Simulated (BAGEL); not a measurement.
# GaH3Se (SMILES [GaH2][SeH]): CASPT2(12,11)/aug-cc-pVDZ (density fitting with cc-pvqz-jkfit)

What is the vertical ionisation energy of GaH3Se at CASPT2(12,11)/aug-cc-pVDZ (density fitting with cc-pvqz-jkfit)? 

The calculation is run with BAGEL 1.2.2.

1 further run of the same task is left out (it didn't finish).

### 1 The structure to begin with

GaH3Se: 5 atoms, total charge 0, spin state singlet. SMILES: `[GaH2][SeH]`. The shape is that of a PBE0-D4/def2-TZVP optimisation.

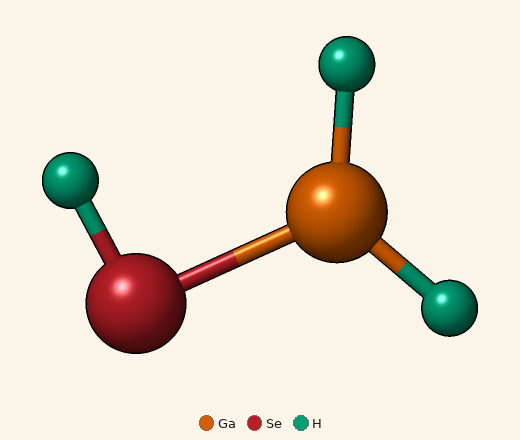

Viewed from a chosen angle; gallium orange, selenium red, hydrogen teal.

### 2 A single-point energy at CASPT2(12,11)/aug-cc-pVDZ (density fitting with cc-pvqz-jkfit)

Input file input.json:

```json
{ "bagel": [

{
  "title": "molecule",
  "basis": "aug-cc-pvdz.json",
  "df_basis": "cc-pvqz-jkfit",
  "angstrom": true,
  "geometry": [
    { "atom": "Ga", "xyz": [   -0.491300,   -0.510600,   -0.176500 ] },
    { "atom": "Se", "xyz": [    0.747000,    1.439100,   -0.414500 ] },
    { "atom": "H", "xyz": [   -0.183900,   -1.440400,    1.037800 ] },
    { "atom": "H", "xyz": [   -1.567500,   -0.750300,   -1.280000 ] },
    { "atom": "H", "xyz": [    1.545600,    1.188600,    0.791900 ] }
  ]
},
{ "title": "hf", "charge": 0 },
{ "title": "casscf", "nstate": 1, "nact": 11, "nclosed": 28, "charge": 0, "maxiter": 200, "natocc": true },
{ "title": "print", "file": "orbitals.molden", "orbitals": true },
{ "title": "smith", "method": "caspt2", "ms": true, "xms": true, "sssr": true, "shift": 0.0, "ncore": 18 }

]}
```

The basis set aug-cc-pVDZ is read from a file made from the Basis Set Exchange's data (not shown).

On the command line:

```sh
$ BAGEL_NUM_THREADS=1 BAGEL input.json > input.out
```

Standard output:

```text
* using 1 threads per process

  ===============================================================
  ===============================================================

  *** Geometry ***

  { "atom" : "Ga", "xyz" : [     -0.928422,     -0.964894,     -0.333537 ] },
  { "atom" : "Se", "xyz" : [      1.411625,      2.719505,     -0.783291 ] },
  { "atom" : "H", "xyz" : [     -0.347521,     -2.721962,      1.961158 ] },
  { "atom" : "H", "xyz" : [     -2.962146,     -1.417862,     -2.418849 ] },
  { "atom" : "H", "xyz" : [      2.920761,      2.246128,      1.496474 ] },

  Number of auxiliary basis functions:      589

  Since a DF basis is specified, we compute 2- and 3-index integrals:
    o Being stored without compression. Storage requirement is 0.046 GB

  Number of basis functions:       99
  Number of electrons      :       68

    * METHOD: MOLECULE                             0.46

  *** RHF ***

  === Nuclear Repulsion ===
   290.5987612895

      * DIIS with orbital gradients will be used.

  === RHF iteration (aug-cc-pvdz.json) ===
      0      -4324.74959161          0.00739585           0.18
      1      -4324.79797272          0.00276035           0.16
      2      -4324.80309693          0.00081429           0.16
      3      -4324.80372952          0.00016022           0.16
      4      -4324.80374834          0.00004983           0.16
      5      -4324.80375086          0.00001165           0.17
      6      -4324.80375099          0.00000230           0.18
      7      -4324.80375099          0.00000057           0.17
      8      -4324.80375099          0.00000013           0.16
      9      -4324.80375099          0.00000004           0.17
     10      -4324.80375099          0.00000001           0.17
     11      -4324.80375099          0.00000000           0.16
    * SCF iteration converged.

    * Permanent dipole moment:
           (    0.112014,     0.425440,    -0.246128) a.u.

    * METHOD: HF                                   2.34

  ---------------------------
      CASSCF calculation
  ---------------------------

    * nstate   :      1
    * nclosed  :     28
    * nact     :     11
    * nvirt    :     60
  === CASSCF iteration (aug-cc-pvdz.json) ===

    * Using the second-order algorithm

      0  0     -4324.80562566     1.89e-04      3.92

      1  0     -4324.81294140     5.91e-04      4.91

      2  0     -4324.83385602     6.65e-04      6.07

      3  0     -4324.84982742     5.55e-04      6.01

      4  0     -4324.86460261     5.07e-04      6.17

      5  0     -4324.87421703     3.79e-04      5.76

      6  0     -4324.88055803     3.43e-04      6.79

      7  0     -4324.88456711     2.76e-04      6.41

      8  0     -4324.88621512     1.85e-04      6.19

      9  0     -4324.88679098     1.10e-04      6.77

     10  0     -4324.88706632     7.02e-05      6.84

     11  0     -4324.88724629     5.88e-05      5.98

     12  0     -4324.88733853     4.41e-05      6.13

     13  0     -4324.88736824     2.41e-05      6.24

     14  0     -4324.88737540     1.04e-05      6.32

     15  0     -4324.88737757     5.48e-06      6.33

     16  0     -4324.88737844     3.38e-06      6.48

     17  0     -4324.88737882     2.15e-06      6.21

     18  0     -4324.88737902     1.41e-06      5.94

     19  0     -4324.88737915     1.01e-06      6.32

     20  0     -4324.88737927     8.65e-07      6.07

     21  0     -4324.88737945     9.58e-07      6.18

     22  0     -4324.88737978     1.24e-06      5.76

     23  0     -4324.88738039     1.69e-06      5.75

     24  0     -4324.88738157     2.33e-06      5.81

     25  0     -4324.88738384     3.22e-06      5.64

     26  0     -4324.88738816     4.42e-06      5.74

     27  0     -4324.88739626     5.98e-06      5.74

     28  0     -4324.88741088     7.85e-06      5.83

     29  0     -4324.88743551     9.78e-06      5.80

     30  0     -4324.88747228     1.11e-05      5.73

     31  0     -4324.88751744     1.11e-05      5.82

     32  0     -4324.88756042     9.59e-06      5.79

     33  0     -4324.88759196     7.39e-06      5.73

     34  0     -4324.88761091     5.41e-06      5.99

     35  0     -4324.88762102     3.90e-06      5.78

     36  0     -4324.88762613     2.83e-06      5.57

     37  0     -4324.88762868     2.05e-06      5.83

     38  0     -4324.88762995     1.49e-06      5.55

     39  0     -4324.88763059     1.08e-06      5.54

     40  0     -4324.88763092     7.90e-07      5.66

     41  0     -4324.88763109     5.77e-07      5.62

     42  0     -4324.88763118     4.21e-07      5.37

     43  0     -4324.88763122     3.08e-07      5.48

     44  0     -4324.88763125     2.25e-07      5.38

     45  0     -4324.88763126     1.65e-07      5.41

     46  0     -4324.88763127     1.21e-07      5.50

     47  0     -4324.88763127     8.86e-08      5.43

     48  0     -4324.88763127     6.48e-08      5.42

     49  0     -4324.88763127     4.76e-08      5.38

     50  0     -4324.88763127     3.48e-08      5.27

     51  0     -4324.88763128     2.56e-08      5.29

     52  0     -4324.88763128     1.87e-08      5.23

     53  0     -4324.88763128     1.38e-08      5.43

     54  0     -4324.88763128     1.01e-08      5.26

     55  0     -4324.88763128     7.41e-09      5.47

    * Second-order optimization converged. *

     guess   0:   closed 111111.....          open ...........

  === FCI iteration ===

      0  0     -4324.80275948     7.91e-04      0.29
      1  0     -4324.88235555     2.40e-04      0.29
      2  0     -4324.88737127     5.51e-05      0.30
      3  0     -4324.88761229     1.40e-05      0.29
      4  0     -4324.88762973     4.19e-06      0.29
      5  0     -4324.88763119     9.84e-07      0.29
      6  0     -4324.88763127     2.39e-07      0.29
      7  0     -4324.88763128     6.48e-08      0.29
      8  0     -4324.88763128     1.96e-08      0.30
      9  0     -4324.88763128     5.39e-09      0.29
     10  0     -4324.88763128     1.42e-09      0.29
     11  0     -4324.88763128     3.55e-10      0.30
     12  0 *   -4324.88763128     8.90e-11      0.32

     * ci vector, state   0, <S^2> = 0.0000
       222222.....     0.9717600058
       22222.2....    -0.0813161968
       2222.2.2...    -0.0510684213

    * METHOD: CASSCF                             328.69

    * METHOD: PRINT                                0.01

  === SMITH program ===

    * freezing 18 orbitals

    * Approximate memory requirement for SMITH calulation per MPI process:
      o Storage requirement for T-amplitude, lambda, and residual is 0.02 GB
      o Storage requirement for MO integrals is 0.02 GB
    * Calculating and saving rdm4f

    * Third and Fock-weighted fourth order RDM ( 1, 1) evaluation
      will be done with 3 passes

    * Zeroth order energy : state  0      -14.6336311156

    * CASPT2 iteration is performed using redundant basis

      ---- iteration ----

        0    -0.16305745     0.00398629      1.72
        1    -0.16481034     0.00061035      1.59
        2    -0.16486439     0.00010418      1.62
        3    -0.16486626     0.00002326      1.60
        4    -0.16486634     0.00000457      1.58
        5    -0.16486635     0.00000106      1.67
        6    -0.16486635     0.00000021      1.70

      -------------------

    * CASPT2 energy : state  0    -4325.0524976210
        reference weight              0.9363732715

    * METHOD: SMITH                               77.34

  ===============================================================
```

Wall time 6.8 min (1 thread of Intel Xeon Platinum 8488C (Sapphire Rapids), shared host); peak memory 12 GiB.

### 3 The doublet cation

Input file calc.json:

```json
{ "bagel": [

{
  "title": "molecule",
  "basis": "aug-cc-pvdz.json",
  "df_basis": "cc-pvqz-jkfit",
  "angstrom": "true",
  "geometry": [
    { "atom": "Ga", "xyz": [      -0.491300,      -0.510600,      -0.176500 ] },
    { "atom": "Se", "xyz": [       0.747000,       1.439100,      -0.414500 ] },
    { "atom": "H", "xyz": [      -0.183900,      -1.440400,       1.037800 ] },
    { "atom": "H", "xyz": [      -1.567500,      -0.750300,      -1.280000 ] },
    { "atom": "H", "xyz": [       1.545600,       1.188600,       0.791900 ] }
  ]
},

{
  "title": "hf",
  "charge": 2
},

{
  "title": "casscf",
  "nstate": 1,
  "nact": 11,
  "nclosed": 28,
  "charge": 1,
  "nspin": 1,
  "maxiter": 200,
  "natocc": "true"
},

{
  "title": "print",
  "file": "orbitals.molden",
  "orbitals": "true"
},

{
  "title": "smith",
  "method": "caspt2",
  "ms": "true",
  "xms": "true",
  "sssr": "true",
  "shift": 0.0,
  "ncore": 18
}

]}
```

The basis set aug-cc-pVDZ is read from a file made from the Basis Set Exchange's data (not shown).

On the command line:

```sh
$ BAGEL_NUM_THREADS=1 BAGEL calc.json > calc.out
```

Standard output:

```text
* using 1 threads per process

  ===============================================================
  ===============================================================

  *** Geometry ***

  { "atom" : "Ga", "xyz" : [     -0.928422,     -0.964894,     -0.333537 ] },
  { "atom" : "Se", "xyz" : [      1.411625,      2.719505,     -0.783291 ] },
  { "atom" : "H", "xyz" : [     -0.347521,     -2.721962,      1.961158 ] },
  { "atom" : "H", "xyz" : [     -2.962146,     -1.417862,     -2.418849 ] },
  { "atom" : "H", "xyz" : [      2.920761,      2.246128,      1.496474 ] },

  Number of auxiliary basis functions:      589

  Since a DF basis is specified, we compute 2- and 3-index integrals:
    o Being stored without compression. Storage requirement is 0.046 GB

  Number of basis functions:       99
  Number of electrons      :       68

    * METHOD: MOLECULE                             0.81

  *** RHF ***

  === Nuclear Repulsion ===
   290.5987612895

      * DIIS with orbital gradients will be used.

  === RHF iteration (aug-cc-pvdz.json) ===
      0      -4323.73009553          0.01154735           0.32
      1      -4323.82063373          0.00223503           0.31
      2      -4323.82507102          0.00058609           0.32
      3      -4323.82539829          0.00011381           0.30
      4      -4323.82541272          0.00002530           0.31
      5      -4323.82541343          0.00000519           0.27
      6      -4323.82541346          0.00000167           0.29
      7      -4323.82541347          0.00000099           0.30
      8      -4323.82541347          0.00000091           0.30
      9      -4323.82541347          0.00000090           0.29
     10      -4323.82541348          0.00000089           0.24
     11      -4323.82541349          0.00000086           0.28
     12      -4323.82541353          0.00000077           0.34
     13      -4323.82541363          0.00000044           0.32
     14      -4323.82541364          0.00000025           0.30
     15      -4323.82541365          0.00000007           0.32
     16      -4323.82541365          0.00000003           0.32
     17      -4323.82541365          0.00000003           0.32
     18      -4323.82541365          0.00000002           0.31
     19      -4323.82541365          0.00000002           0.31
     20      -4323.82541365          0.00000001           0.31
     21      -4323.82541365          0.00000001           0.31
    * SCF iteration converged.

    * Permanent dipole moment:
           (   -1.182330,    -1.260149,    -0.320256) a.u.

    * METHOD: HF                                   7.37

  ---------------------------
      CASSCF calculation
  ---------------------------

    * nstate   :      1
    * nclosed  :     28
    * nact     :     11
    * nvirt    :     60
  === CASSCF iteration (aug-cc-pvdz.json) ===

    * Using the second-order algorithm

      0  0     -4324.49587616     7.74e-03     14.87

      1  0     -4324.53380967     8.38e-04     13.05

      2  0     -4324.55024448     4.09e-04     13.74

      3  0     -4324.55753857     2.38e-04     14.13

      4  0     -4324.55920494     1.31e-04     11.85

      5  0     -4324.55960094     7.43e-05     14.40

      6  0     -4324.55980962     5.85e-05     12.06

      7  0     -4324.55999807     6.07e-05     13.33

      8  0     -4324.56019988     6.68e-05     12.36

      9  0     -4324.56042445     7.05e-05     14.39

     10  0     -4324.56065746     6.89e-05     12.93

     11  0     -4324.56085922     6.05e-05     12.77

     12  0     -4324.56099359     4.52e-05     14.20

     13  0     -4324.56107082     2.73e-05     13.50
[... 217 lines of this table left out ...]
    122  0     -4324.56536248     1.19e-08      7.55

    123  0     -4324.56536248     1.15e-08      7.18

    124  0     -4324.56536248     1.11e-08      7.49

    125  0     -4324.56536248     1.08e-08      7.48

    126  0     -4324.56536248     1.05e-08      7.40

    127  0     -4324.56536248     1.01e-08      8.08

    128  0     -4324.56536248     9.81e-09      7.97

    * Second-order optimization converged. *

     guess   0:   closed 11111......          open .....1.....

  === FCI iteration ===

      0  0     -4324.48604427     7.73e-04      0.54
      1  0     -4324.56037527     2.29e-04      0.44
      2  0     -4324.56509355     5.44e-05      0.44
      3  0     -4324.56534599     1.31e-05      0.41
      4  0     -4324.56536145     3.41e-06      0.42
      5  0     -4324.56536241     8.56e-07      0.41
      6  0     -4324.56536248     2.40e-07      0.44
      7  0     -4324.56536248     7.60e-08      0.44
      8  0     -4324.56536248     2.10e-08      0.43
      9  0     -4324.56536248     5.44e-09      0.44
     10  0     -4324.56536248     1.49e-09      0.64
     11  0     -4324.56536248     4.41e-10      0.43
     12  0     -4324.56536248     1.54e-10      0.47
     13  0 *   -4324.56536248     4.79e-11      0.40

     * ci vector, state   0, <S^2> = 0.7500
       22222a.....     0.9735329827
       2222.a2....     0.0935757960

    * METHOD: CASSCF                            1319.53

    * METHOD: PRINT                                0.02

  === SMITH program ===

    * freezing 18 orbitals

    * Approximate memory requirement for SMITH calulation per MPI process:
      o Storage requirement for T-amplitude, lambda, and residual is 0.02 GB
      o Storage requirement for MO integrals is 0.02 GB
    * Calculating and saving rdm4f

    * Third and Fock-weighted fourth order RDM ( 1, 1) evaluation
      will be done with 3 passes

    * Zeroth order energy : state  0      -17.3618215784

    * CASPT2 iteration is performed using redundant basis

      ---- iteration ----

        0    -0.14329249     0.00328888      1.98
        1    -0.14456304     0.00048451      2.16
        2    -0.14460272     0.00008532      2.10
        3    -0.14460418     0.00002016      2.20
        4    -0.14460425     0.00000384      2.07
        5    -0.14460425     0.00000078      1.97

      -------------------

    * CASPT2 energy : state  0    -4324.7099667351
        reference weight              0.9452006899

    * METHOD: SMITH                              114.31

  ===============================================================
```

It took 24 min on 1 thread of Intel Xeon Platinum 8488C (Sapphire Rapids), shared host; peak memory 12 GiB.

### 4 Summary of results

At CASPT2(12,11)/aug-cc-pVDZ (density fitting with cc-pvqz-jkfit), 18 core orbitals frozen:

| quantity | value |
| --- | --- |
| singlet GaH3Se: total energy | -4325.05250 Eh |
| doublet cation: total energy | -4324.70997 Eh |
| vertical ionisation energy (to the doublet cation) | 9.321 eV |

The vertical ionisation energy comes to 9.32 eV (215 kcal/mol).
